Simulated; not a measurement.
**One crystal, many levels of theory: SnS2/SnS2 (1T multilayer)**

Aim: the gap of SnS2/SnS2 (1T multilayer) at several levels of theory on one structure, with the time that each takes.

Program: an electronic-structure code. Level of theory: density functionals, hybrids and G0W0, plane waves, PAW. Results are calculated unless marked as measured.

### Step 1. The starting structure

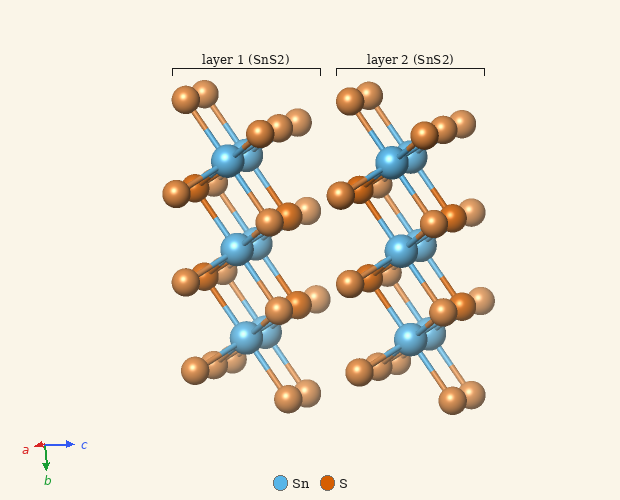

Start, viewed from the side, with the c axis across the page; tin blue, sulfur orange. 1×2×1 cells are drawn. Some periodic images of atoms are drawn too.

The cell holds 6 atoms: 2 Sn and 4 S. Its edges and angles: a = 3.669 Å, b = 3.669 Å, c = 40.700 Å, α = 90.0°, β = 90.0°, γ = 120.0°. Regions: layer 1 (SnS2), 3 atoms (1 Sn and 2 S); layer 2 (SnS2), 3 atoms (1 Sn and 2 S). Vacuum lies along c.

The structure was relaxed with PBE-D3(BJ). At the settings of the band run the largest force is still 0.09 eV/Å. The runs that relaxed it are not among those shown. The Coulomb interaction is cut off across the vacuum.

The logs state that the PAW files were generated under PBE.

### Step 2. PBE on the 6×6×1 mesh

Levels along a band path and on the mesh show where this functional puts the band edges.

This step: DFT, PBE, plane waves, PAW; PAW set soft_1.

input.yaml reads:

```yaml
crystal:
  lattice:
    - [3.6694479733, 0.0, 0.0]
    - [-1.8347239866, 3.1778351627, 0.0]
    - [0.0, 0.0, 40.7]
  atoms:
    - { symbol: Sn, position: [0.0, 0.0, 0.4286956786] }
    - { symbol: S, position: [0.3333333333, 0.6666666667, 0.4650319667] }
    - { symbol: S, position: [0.6666666667, 0.3333333333, 0.3923029132] }
    - { symbol: Sn, position: [0.0, 0.0, 0.5713043214] }
    - { symbol: S, position: [0.3333333333, 0.6666666667, 0.6076970868] }
    - { symbol: S, position: [0.6666666667, 0.3333333333, 0.5349680333] }
  periodic: [true, true, false]
kpoints:
  mp_grid: { grid: [6, 6, 1] }
  band_path:
    path:
      - [0, 0, 0]
      - [0.5, 0, 0]
      - [0.3333333333333, 0.3333333333333, 0]
      - [0, 0, 0]
    npoints: 10
hamiltonian:
  xc: pbe
  pseudopotentials: { kind: paw, paw: { folder: soft_1 } }
scf:
  occupations: { method: fermi_dirac, width: 0.02 }
  n_extra_bands: 6
output:
  eigenvalues: true
  forces: true
  stress: true
  write_density: true
  write_potential: true
  elf: true
  volumetric_format: npy
```

Started as:

```console
> dft run input.yaml --threads 3 --pin off --max-ram 92160MiB --backend cuda --events-out ev --progress --plain --runs-dir out --devices 1 --max-vram 13GiB
```

Numbers of over 12 decimals in the logs are rounded to 6 here.

The log of the run:

```text
scf.n_extra_bands = 6 over 26 filled bands (N_el = 52.0): the run solves 32 bands
GPUs: using 1 of 1 available (devices: 1).
Engine: dft, x86_64-unknown-linux-gnu
Pseudopotentials: kind: paw
Pseudopotential: Sn, paw, valence charge 14, recommended cutoff 420 eV (normal), soft_1/Sn.paw
Pseudopotential: S, paw, valence charge 6, recommended cutoff 420 eV (normal), soft_1/S.paw
Functional definition: PBE
  parameter kappa = 0.804
  parameter beta = 0.066725
  exchange = pbe_x(kappa = kappa, mu = beta*pi^2/3)
  correlation = pbe_c(beta = beta)
device memory: the entry about to start is reckoned to put 5.9 GiB on a device that reports 49.1 GiB free (of which the cap on the GPU budget leaves the run 13.0 GiB)
GPU FFT provider: cuFFT
GPU libraries: cuBLAS 13.8.2, cuFFT 12.4.0, cuSOLVER 12.3.4
Crystal: 6 atoms, lattice volume = 474.599 Å³
Basis set: ecut = 420 eV, 9221 PW (Γ), exchange–correlation on 50×50×576 points (8 copies of the dense FFT grid, shifted against one another)
Bands: 32, of which v1, the nominal top of the filled ones, is band 26 counted from 1 (25 counted from 0)
Symmetry: 12 space group operations
Space group: P-3m1 (ITA 164), of the structure as read, at distance tolerance 7.8e-5 Å
k-points: 7 of 36
Non-local potential: Sn, projectors of the file, l = 0: 2, l = 1: 2, l = 2: 2, l = 3: 1
Non-local potential: S, projectors of the file, l = 0: 2, l = 1: 2, l = 2: 1
PAW form: soft (Blöchl's): semilocal exchange-correlation on the pseudo side does not see the compensation charge
PAW one-centre angular grid: Sn, 590 points (default); XC on 64 Gauss nodes
PAW one-centre angular grid: S, 110 points (default); XC on 64 Gauss nodes
Initial density: superposition of atomic densities (neutral atoms: chi_scale 0, normalization atom)
Initial wavefunctions: pseudopotential atomic-orbital guess
GPU buffer pool allocated for 180000 grid points (all kernels)
GPU transforms: local potential and band sums: pruned to the plane-wave sphere, on 25×25×288
Functional: x = pbe(κ = 0.804, μ = 0.219515), c = pbe(β = 0.066725)
SCF iter   1: F=—  HF=-15660.062102 eV  |F-HF|=—  |Δ(HF+E_count)|=         —  Δρ=2.18e-2  dr2=3.57e0  ethr=3.10e-3  ⟨swp⟩=18.1  Hψ=1928  notcnv=0
preconditioner: auto → Resta (q_TF=auto, 1.887 Å⁻¹)  ε∞=1.7  [insulator: Δε(μ)=1.998 eV  Ē_g=15.122 eV  σ=0.020 eV  W_gap=1.00  n_scr=24 (ndim 8)  ℏωp=12.3 eV  f_vac=0.692  D(μ)=0.00/eV (n_scr^D=0)  ε∞_Penn≈1.7  vacuum switching on, ρ_ref=1.7e-2 e/Å³]
SCF iter   2: F=—  HF=-15659.075897 eV  |F-HF|=—  |Δ(HF+E_count)|=   9.86e-1  Δρ=9.05e-3  dr2=3.39e-1  ethr=3.10e-3  ⟨swp⟩=5.0  Hψ=631  notcnv=0  defer=13
SCF iter   3: F=—  HF=-15659.033110 eV  |F-HF|=—  |Δ(HF+E_count)|=   4.28e-2  Δρ=4.34e-3  dr2=6.39e-2  ethr=6.53e-4  ⟨swp⟩=4.0  Hψ=438  notcnv=0  defer=13
SCF iter   4: F=—  HF=-15659.033307 eV  |F-HF|=—  |Δ(HF+E_count)|=   1.97e-4  Δρ=1.19e-3  dr2=1.49e-2  ethr=1.23e-4  ⟨swp⟩=3.7  Hψ=450  notcnv=0  defer=13
SCF iter   5: F=—  HF=-15659.037807 eV  |F-HF|=—  |Δ(HF+E_count)|=   4.50e-3  Δρ=1.03e-3  dr2=4.26e-2  ethr=2.86e-5  ⟨swp⟩=5.0  Hψ=478  notcnv=0  defer=13  recentre
SCF iter   6: F=—  HF=-15659.032922 eV  |F-HF|=—  |Δ(HF+E_count)|=   4.88e-3  Δρ=3.38e-4  dr2=1.00e-3  ethr=2.86e-5  ⟨swp⟩=4.0  Hψ=377  notcnv=0  defer=13
SCF iter   7: F=—  HF=-15659.032953 eV  |F-HF|=—  |Δ(HF+E_count)|=   3.06e-5  Δρ=9.03e-5  dr2=1.30e-4  ethr=1.92e-6  ⟨swp⟩=3.3  Hψ=436  notcnv=0  defer=13
SCF iter   8: F=—  HF=-15659.032963 eV  |F-HF|=—  |Δ(HF+E_count)|=   1.00e-5  Δρ=3.98e-5  dr2=1.96e-5  ethr=2.51e-7  ⟨swp⟩=2.6  Hψ=370  notcnv=0  defer=13
SCF iter   9: F=—  HF=-15659.033129 eV  |F-HF|=—  |Δ(HF+E_count)|=   1.66e-4  Δρ=1.90e-5  dr2=4.66e-6  ethr=3.77e-8  ⟨swp⟩=3.0  Hψ=445  notcnv=0  defer=13
SCF iter  10: F=—  HF=-15659.033129 eV  |F-HF|=—  |Δ(HF+E_count)|=   6.74e-7  Δρ=9.49e-6  dr2=1.16e-6  ethr=8.96e-9  ⟨swp⟩=2.7  Hψ=408  notcnv=0  defer=13
SCF iter  11: F=-15659.033128 eV  HF=-15659.033128 eV  |F-HF|=1.18e-8  |Δ(HF+E_count)|=   1.23e-7  Δρ=1.55e-6  dr2=1.51e-8  ethr=1.92e-10  ⟨swp⟩=28.9  Hψ=3094  notcnv=0
SCF 1 converged in 11 iterations: F = -15659.033128 eV  dr2 = 1.51e-8
[...]
device memory: the entry about to start is reckoned to put 4.0 GiB on a device that reports 43.0 GiB free (of which the cap on the GPU budget leaves the run 13.0 GiB)
NSCF: frozen V_eff on 31 k-points
SCF converged after 11 iterations
Free energy (F): -15659.033128 eV
Harris-Foulkes:  -15659.033128 eV  (|F-HF|=1.18e-8)
Internal energy: -15659.033128 eV  (E = F + TS)
E sigma→0 (E₀):  -15659.033128 eV
Fermi energy:    -5.971483 eV
--- Per-component energies (eV) ---
  E_band       = -918.570694
  E_kinetic    = 757.796132
  E_local      = -141501.814371  (includes V_loc(G=0)·N_el)
  E_nonlocal   = 428.751403
  E_hartree    = 70288.847006
  E_xc         = -604.570490
  E_vxc        = -488.045127  (∫ρ·V_xc dr)
  E_paw        = -11178.214921  (= ΣΔE_a)
  E_vpaw       = -692.956970  (= ΣTr[D̂ρ^β])
  E_aug_tail   = 0.000589  (compensation charges beyond the density's cutoff)
  E_ewald      = 66150.171524
  E_smearing   = -0.000000  (= −TS)
  E_closure    = 0.000000  (closes the sum)
  Σ components = -15659.033128   (vs F -15659.033128, Δ=0.00e0)
--- Forces (eV/Å), atoms counted from 1 ---
  atom   1  Sn    -0.00000000     0.00000000    -0.06693036
  atom   2  S     -0.00000000     0.00000000    -0.02512756
  atom   3  S      0.00000000    -0.00000000    -0.08854441
  atom   4  Sn     0.00000000    -0.00000000     0.06693036
  atom   5  S     -0.00000000     0.00000000     0.08854441
  atom   6  S      0.00000000    -0.00000000     0.02512756
  max |Σ_I F_I| component: 3.56e-17 eV/Å
--- 2D stress c σ (N/m, compression-positive) ---
        2.416338      -0.000000       0.000000
       -0.000000       2.416338       0.000000
        0.000000       0.000000       0.000000
  P = ½ c Tr σ = 2.4163 N/m
--- Band table (eV; the first three rows and the last of 7) ---
  k-point 0: bands = [... 22 lower, -6.9276, -6.9276, -6.8513, -6.8513, -4.5600, -3.9085, -2.9592, -2.9228, ... 2 higher]
  k-point 1: bands = [... 22 lower, -7.6883, -6.9201, -6.8653, -6.7394, -3.9406, -3.7450, -2.1458, -1.9347, ... 2 higher]
  k-point 2: bands = [... 22 lower, -7.4796, -7.0595, -7.0505, -6.8640, -4.8181, -4.5408, -1.9033, -1.7706, ... 2 higher]
  k-point 6: bands = [... 22 lower, -7.7313, -7.7313, -7.1411, -7.1411, -4.4157, -3.8543, -0.9773, -0.9773, ... 2 higher]
```

Wall time 9 s (1 × NVIDIA H100 80GB HBM3 (shared by 6 runs) with 3 threads of AMD EPYC 7R13 (Zen 3), shared host); peak memory 1.1 GiB.

This step gave:

```
filled bands                    : 26
gap                             : 1.519 eV
valence top at                  : k = (0.150, 0.000, 0.000)
conduction bottom at            : M
least direct gap                : 1.734 eV
cell height                     : 40.70 Å
thickness between outer atoms   : 8.767 Å
ionisation potential (top face) : 6.739 eV
electron affinity (top face)    : 5.220 eV
```

Over mesh and path the gap is 1.519 eV, from k = (0.150, 0.000, 0.000) to k = (0.500, 0.000, 0.000). The least direct gap found is 1.734 eV, at k = (0.500, 0.000, 0.000).

### Step 3. PBE+SOC on the 6×6×1 mesh

This run has two-component orbitals with spin-orbit coupling.

This step: DFT, PBE with spin-orbit coupling, plane waves, PAW; PAW set soft_1.

Changes to input.yaml since step 2:

```diff
@@ -17,13 +17,16 @@
     path:
-      - [0, 0, 0]
-      - [0.5, 0, 0]
-      - [0.3333333333333, 0.3333333333333, 0]
-      - [0, 0, 0]
-    npoints: 10
+      - [0.0, 0.0, 0.0]
+      - [0.5, 0.0, 0.0]
+      - [0.3333333333, 0.3333333333, 0.0]
+      - [0.15, 0.0, 0.0]
+    npoints: 1
 hamiltonian:
   xc: pbe
-  pseudopotentials: { kind: paw, paw: { folder: soft_1 } }
+  pseudopotentials: { kind: paw_fr, paw: { folder: soft_1 } }
 scf:
-  occupations: { method: fermi_dirac, width: 0.02 }
-  n_extra_bands: 6
+  occupations: { method: fixed }
+  n_extra_bands: 12
+magnetization:
+  noncollinear: true
+  spin_orbit: true
 output:
@@ -32,5 +35 @@
   stress: true
-  write_density: true
-  write_potential: true
-  elf: true
-  volumetric_format: npy
```

The log of the run:

```text
[...]
GPUs: using 1 of 1 available (devices: 1).
[...]
non-collinear run that drives no moment, with spin-orbit: no starting moment large enough to seed its density (crystal.atoms[].spin), no starting occupations that ask for one, no magnetisation constraint and no magnetic field, so the semilocal B_xc is pinned to zero
[...]
GPU FFT provider: cuFFT
GPU libraries: cuBLAS 13.8.2, cuFFT 12.4.0, cuSOLVER 12.3.4
Crystal: 6 atoms, lattice volume = 474.599 Å³
Basis set: ecut = 420 eV, 9221 PW (Γ), exchange–correlation on 50×50×576 points (8 copies of the dense FFT grid, shifted against one another)
Bands: 64, of which v1, the nominal top of the filled ones, is band 52 counted from 1 (51 counted from 0)
Symmetry: 12 space group operations + 12 with time reversal
[...]
k-points: 7 of 36
[...]
atom   2  S     -0.00000000     0.00000000    -0.02868144
  atom   3  S      0.00000000    -0.00000000    -0.08501457
  atom   4  Sn     0.00000000    -0.00000000     0.06675334
  atom   5  S      0.00000000     0.00000000     0.08501457
  atom   6  S      0.00000000    -0.00000000     0.02868144
  max |Σ_I F_I| component: 4.60e-17 eV/Å
--- 2D stress c σ (N/m, compression-positive) ---
        2.377693      -0.000000       0.000000
       -0.000000       2.377693       0.000000
        0.000000       0.000000       0.000000
  P = ½ c Tr σ = 2.3777 N/m
--- Band table (eV; the first three rows and the last of 7) ---
  k-point 0: bands = [... 48 lower, -6.8723, -6.8723, -6.8259, -6.8259, -4.5541, -4.5541, -3.9030, -3.9030, ... 8 higher]
  k-point 1: bands = [... 48 lower, -6.8613, -6.8613, -6.7343, -6.7343, -3.9382, -3.9382, -3.7418, -3.7418, ... 8 higher]
  k-point 2: bands = [... 48 lower, -7.0457, -7.0457, -6.8595, -6.8595, -4.8136, -4.8136, -4.5376, -4.5376, ... 8 higher]
  k-point 6: bands = [... 48 lower, -7.1461, -7.1461, -7.1332, -7.1332, -4.4111, -4.4111, -3.8495, -3.8495, ... 8 higher]
[key lines of the parts left out:]
SCF converged after 11 iterations
Magnetization: |M| = 0.0000 μB,  M = (+0.0000, +0.0000, +0.0000) μB
Free energy (F): -15663.326837 eV
Fermi energy:    -6.734256 eV
```

It took 13 s on 1 × NVIDIA H100 80GB HBM3 (shared by 6 runs) with 3 threads; peak memory 1.1 GiB.

Numbers from this step:

- gap: 1.520 eV
- valence top at: k = (0.150, 0.000, 0.000)
- conduction bottom at: M
- least direct gap: 1.737 eV
- cell height: 40.70 Å
- thickness between outer atoms: 8.767 Å
- ionisation potential (top face): 6.734 eV
- electron affinity (top face): 5.214 eV

Over mesh and listed points the gap is 1.520 eV, from k = (0.150, 0.000, 0.000) to k = (0.500, 0.000, 0.000). The least direct gap found is 1.737 eV, at k = (0.500, 0.000, 0.000). PBE+SOC against PBE: 1.520 − 1.519 = +0.001 eV, with the same mesh, set of files (read in its fully relativistic form for the spin-orbit run) and cutoff, and both edges at the same k points. The spin-orbit run sees mesh and listed points alone, so its gap is an upper bound: the coupling can move an edge off these points, and the change over the zone, its sign included where it is small, is not known.

### Step 4. HSE06 on the 6×6×1 mesh

HSE06 mixes in a quarter of exact exchange at short range.

This step: DFT, HSE06, plane waves, PAW; PAW set soft_1.

Changes to input.yaml since step 3:

```diff
@@ -23,13 +23,8 @@
 hamiltonian:
-  xc: pbe
-  pseudopotentials: { kind: paw_fr, paw: { folder: soft_1 } }
+  xc: hse06
+  pseudopotentials: { kind: paw, paw: { folder: soft_1 } }
 scf:
   occupations: { method: fixed }
-  n_extra_bands: 12
-magnetization:
-  noncollinear: true
-  spin_orbit: true
+  n_extra_bands: 6
 output:
   eigenvalues: true
-  forces: true
-  stress: true
```

The log of the run:

```text
[...]
GPUs: using 1 of 1 available (devices: 1).
[...]
davidson cushion auto → on  (no smearing: the cushion is to keep the highest requested band from converging to the state above it; pin scf.eigensolver.cushion to override)
[...]
GPU FFT provider: cuFFT
GPU libraries: cuBLAS 13.8.2, cuFFT 12.4.0, cuSOLVER 12.3.4
Crystal: 6 atoms, lattice volume = 474.599 Å³
Basis set: ecut = 420 eV, 9221 PW (Γ)
[...]
k-point 0: bands = [... 22 lower, -7.5631, -7.5631, -7.4803, -7.4803, -4.2822, -3.6128, -2.6651, -2.6252, ... 2 higher]
  k-point 1: bands = [... 22 lower, -8.4312, -7.6154, -7.4949, -7.3587, -3.6370, -3.4217, -1.7951, -1.5633, ... 2 higher]
  k-point 2: bands = [... 22 lower, -8.2319, -7.7647, -7.6993, -7.4975, -4.5955, -4.2990, -1.5326, -1.4070, ... 2 higher]
  k-point 6: bands = [... 22 lower, -8.4820, -8.4820, -7.8421, -7.8421, -4.1468, -3.5169, -0.5466, -0.5466, ... 2 higher]
  the weakly bound empty levels are not read free of the cell's end (exact_exchange)
[key lines of the parts left out:]
Free energy (F): -15669.452822 eV
Fermi energy:    -7.358743 eV
```

Elapsed: 33 s, on 1 × NVIDIA H100 80GB HBM3 (shared by 6 runs) with 3 threads; peak memory 1.7 GiB; 47 s of CPU time.

This step gave:

| Quantity | Value |
| --- | --- |
| gap | 2.335 eV |
| valence top at | k = (0.150, 0.000, 0.000) |
| conduction bottom at | M |
| least direct gap | 2.575 eV |
| ionisation potential (top face) | 7.358 eV |
| electron affinity (top face) | 5.023 eV |
| exact-exchange fraction | 0.25 |

Over mesh and listed points the gap is 2.335 eV, from k = (0.150, 0.000, 0.000) to k = (0.500, 0.000, 0.000). The least direct gap found is 2.575 eV, at k = (0.500, 0.000, 0.000). HSE06 against PBE: 2.335 − 1.519 = +0.816 eV, with the same mesh, files and cutoff, and both edges at the same k points.

(Continued in part 2 of 2.)

[Paths, hosts, dates, memory and timing lines, banners, echoed tables and standing remarks are left out of the program output.]

[Logs are printed without paths, hosts, clocks, repeated set-up lines and the standing remarks that a program may print on its own settings, such as how far it seeks lower states.]

[Runs of the session that timed out or met a known fault of the program may be left out.]

[Cells called generated may have been cut or substituted from an entry of the Crystallography Open Database or the Materials Project.]

[Hosts, paths, dates, database ids (printed as entryN), source tags and the programs' standing remarks are cut or masked in the printed files.]
